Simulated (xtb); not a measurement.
GeH3Br: energy and gradient calculation

System: GeH3Br, SMILES [GeH3][Br].
Method: GFN2-xTB (xtb 6.7.1).

The geometry was optimised with GFN2-xTB.

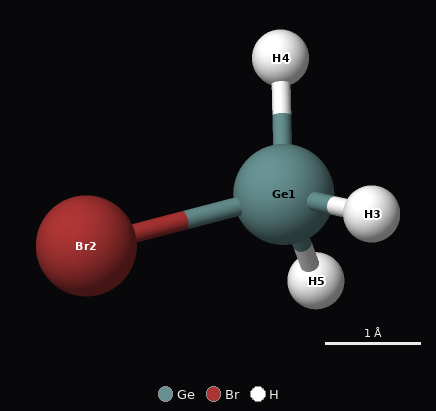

**Figure 1.** The structure (ball-and-stick view, seen at a tilt; atoms are numbered from 1 in the order of the input). Sticks mark near contacts. Bond lengths as drawn: Br–Ge 2.26 Å and Ge–H 1.50 Å.

### Input file (coord)
```
$coord
      0.255131924086      0.025076665674     -0.236801580677  ge
     -2.863388613078     -0.282079418623      2.659676136843  br
      0.238162183487      2.683732350410     -1.212032541812  h
     -0.317228324541     -1.840196402899     -2.289289816417  h
      2.687341727308     -0.586514297300      1.078447802063  h
$end
```

Launched with:
```bash
xtb coord --grad --gfn 2 --acc 100 -P 1 | tee out.txt
```

### Output
```
* xtb version 6.7.1
   ID    Z sym.   atoms
    1   32 ge     1
    2   35 br     2
    3    1 h      3-5

           -------------------------------------------------
          |                Calculation Setup                |
           -------------------------------------------------

          program call               : xtb coord --grad --gfn 2 --acc 100 -P 1
          coordinate file            : coord
          omp threads                :                     1

           -------------------------------------------------
          |                 G F N 2 - x T B                 |
           -------------------------------------------------

      * Hamiltonian:
        H0-scaling (s, p, d)           1.850000    2.230000    2.230000
        zeta-weighting                 0.500000
      * Dispersion:
        s8                             2.700000
        a1                             0.520000
        a2                             5.000000
        s9                             5.000000
      * Repulsion:
        kExp                           1.500000    1.000000
        rExp                           1.000000
      * Coulomb:
        alpha                          2.000000
        third order                    shell-resolved
        anisotropic                    true
        a3                             3.000000
        a5                             4.000000
        cn-shift                       1.200000
        cn-exp                         4.000000
        max-rad                        5.000000

          ...................................................
          :                      SETUP                      :
          :.................................................:
          :  # basis functions                  23          :
          :  # atomic orbitals                  21          :
          :  # shells                            9          :
          :  # electrons                        14          :
          :  max. iterations                   250          :
          :  Hamiltonian                  GFN2-xTB          :
          :  restarted?                      false          :
          :  GBSA solvation                  false          :
          :  PC potential                    false          :
          :  electronic temp.          300.0000000     K    :
          :  accuracy                  100.0000000          :
          :  -> integral cutoff          0.2000000E+02      :
          :  -> integral neglect         0.1000000E-05      :
          :  -> SCF convergence          0.1000000E-03 Eh   :
          :  -> wf. convergence          0.1000000E-01 e    :
          :  Broyden damping             0.4000000          :
          :  net charge                          0          :
          :  unpaired electrons                  0          :
          ...................................................

 iter      E             dE          RMSdq      gap      omega  full diag
   1     -7.5539293 -0.755393E+01  0.684E+00    5.92       0.0  T
   2     -7.5505665  0.336284E-02  0.798E+00    7.35       1.0  T
   3     -7.6026975 -0.521311E-01  0.293E+00    6.76       1.0  T
   4     -7.6037311 -0.103352E-02  0.137E+00    6.80       1.0  T
   5     -7.6041377 -0.406674E-03  0.169E+00    6.60       1.0  T
   6     -7.6059452 -0.180747E-02  0.713E-01    6.69       1.0  T
   7     -7.6063141 -0.368927E-03  0.247E-01    6.71       1.0  T
   8     -7.6063313 -0.171860E-04  0.312E-02    6.71       1.4  T
   9     -7.6063299  0.143762E-05  0.812E-02    6.72       1.0  T

   *** convergence criteria satisfied after 9 iterations ***

         #    Occupation            Energy/Eh            Energy/eV
      -------------------------------------------------------------
         1        2.0000           -0.8447883             -22.9879
         2        2.0000           -0.6539352             -17.7945
         3        2.0000           -0.4782066             -13.0127
         4        2.0000           -0.4781894             -13.0122
         5        2.0000           -0.4708390             -12.8122
         6        2.0000           -0.4321667             -11.7599
         7        2.0000           -0.4321653             -11.7598 (HOMO)
         8                         -0.1850708              -5.0360 (LUMO)
         9                         -0.1442604              -3.9255
        10                         -0.1442118              -3.9242
        11                         -0.1009960              -2.7482
        12                          0.0013517               0.0368
       ...                                ...                  ...
        21                          1.4664999              39.9055
      -------------------------------------------------------------
                  HL-Gap            0.2470945 Eh            6.7238 eV
             Fermi-level           -0.3086180 Eh           -8.3979 eV

 SCC (total)                   0 d,  0 h,  0 min,  0.002 sec
 SCC setup                      ...        0 min,  0.000 sec (  2.871%)
 Dispersion                     ...        0 min,  0.000 sec (  0.892%)
 classical contributions        ...        0 min,  0.000 sec (  0.458%)
 integral evaluation            ...        0 min,  0.000 sec ( 19.897%)
 iterations                     ...        0 min,  0.001 sec ( 48.761%)
 molecular gradient             ...        0 min,  0.000 sec ( 23.783%)
 printout                       ...        0 min,  0.000 sec (  3.047%)

         :::::::::::::::::::::::::::::::::::::::::::::::::::::
         ::                     SUMMARY                     ::
         :::::::::::::::::::::::::::::::::::::::::::::::::::::
         :: total energy              -7.581963572647 Eh    ::
         :: gradient norm              0.000304490286 Eh/a0 ::
         :: HOMO-LUMO gap              6.723783587082 eV    ::
         ::.................................................::
         :: SCC energy                -7.606329633641 Eh    ::
         :: -> isotropic ES           -0.001249401616 Eh    ::
         :: -> anisotropic ES         -0.000778261648 Eh    ::
         :: -> anisotropic XC         -0.011568274057 Eh    ::
         :: -> dispersion             -0.002260389090 Eh    ::
         :: repulsion energy           0.024366060994 Eh    ::
         :: add. restraining           0.000000000000 Eh    ::
         :: total charge               0.000000000000 e     ::
         :::::::::::::::::::::::::::::::::::::::::::::::::::::

           -------------------------------------------------
          |                Property Printout                |
           -------------------------------------------------

    * Orbital Energies and Occupations

         #    Occupation            Energy/Eh            Energy/eV
      -------------------------------------------------------------
         1        2.0000           -0.8447883             -22.9879
         2        2.0000           -0.6539352             -17.7945
         3        2.0000           -0.4782066             -13.0127
         4        2.0000           -0.4781894             -13.0122
         5        2.0000           -0.4708390             -12.8122
         6        2.0000           -0.4321667             -11.7599
         7        2.0000           -0.4321653             -11.7598 (HOMO)
         8                         -0.1850708              -5.0360 (LUMO)
         9                         -0.1442604              -3.9255
        10                         -0.1442118              -3.9242
        11                         -0.1009960              -2.7482
        12                          0.0013517               0.0368
        13                          0.0013594               0.0370
        14                          0.0335004               0.9116
        15                          0.0335008               0.9116
        16                          0.1235053               3.3607
        17                          0.1235073               3.3608
        18                          0.2919250               7.9437
       ...                                ...                  ...
        21                          1.4664999              39.9055
      -------------------------------------------------------------
                  HL-Gap            0.2470945 Eh            6.7238 eV
             Fermi-level           -0.3086180 Eh           -8.3979 eV

     #   Z          covCN         q      C6AA      α(0)
     1  32 ge       3.658     0.178   168.376    23.308
     2  35 br       0.843    -0.135   188.536    22.138
     3   1 h        0.938    -0.014     3.319     2.848
     4   1 h        0.938    -0.014     3.318     2.848
     5   1 h        0.938    -0.014     3.318     2.848

 Mol. C6AA /au·bohr⁶  :       1031.597670
 Mol. C8AA /au·bohr⁸  :      63657.072493
 Mol. α(0) /au        :         53.990189

Wiberg/Mayer (AO) data.
largest (>0.10) Wiberg bond orders for each atom

 ---------------------------------------------------------------------------
     #   Z sym  total        # sym  WBO       # sym  WBO       # sym  WBO
 ---------------------------------------------------------------------------
     1  32 ge   3.713 --     2 br   1.196     3 h    0.839     4 h    0.839
                             5 h    0.839
     2  35 br   1.333 --     1 ge   1.196
     3   1 h    1.000 --     1 ge   0.839
     4   1 h    1.000 --     1 ge   0.839
     5   1 h    1.000 --     1 ge   0.839
 ---------------------------------------------------------------------------

Topologies differ in total number of bonds
Writing topology from bond orders to xtbtopo.mol

molecular dipole:
                 x           y           z       tot (Debye)
 q only:        0.395       0.039      -0.367
   full:        1.331       0.131      -1.236       4.630
molecular quadrupole (traceless):
                xx          xy          yy          xz          yz          zz
 q only:       -0.588      -0.154       0.962       1.455       0.143      -0.374
  q+dip:       -3.436      -0.901       5.617       8.492       0.836      -2.181
   full:       -3.311      -0.868       5.413       8.183       0.806      -2.102

           -------------------------------------------------
          | TOTAL ENERGY               -7.581963572647 Eh   |
          | GRADIENT NORM               0.000304490286 Eh/α |
          | HOMO-LUMO GAP               6.723783587082 eV   |
           -------------------------------------------------

------------------------------------------------------------------------
------------------------------------------------------------------------
 total:
 *  cpu-time:     0 d,  0 h,  0 min,  0.007 sec
 * ratio c/w:     1.000 speedup
 SCF:
 *  cpu-time:     0 d,  0 h,  0 min,  0.002 sec
 * ratio c/w:     0.999 speedup
```

### Standard error
```
normal termination of xtb
```

### Key numbers

| quantity | value |
| --- | --- |
| outcome | converged |
| electrons treated | 14 |
| total energy | −7.581964 hartree |
| dispersion energy | −0.002260 hartree |
| basis functions | 23 |
| largest force | 0.013 eV/Å |
| HOMO | −11.76 eV |
| LUMO | −5.04 eV |
| dipole moment | 4.63 D |
| hardware | 1 thread of Intel Xeon (Granite Rapids), 192 GiB of memory available, shared host |
| peak memory | 0.071 GiB |

### Remarks

Settings noted for this run: method = gfn2-xtb; task = gradient; x = {"accuracy": 100}; geo = {"prev": "A"}. These settings are looser than, or depart from, a standard set-up, so the numbers are not reference values for this system.
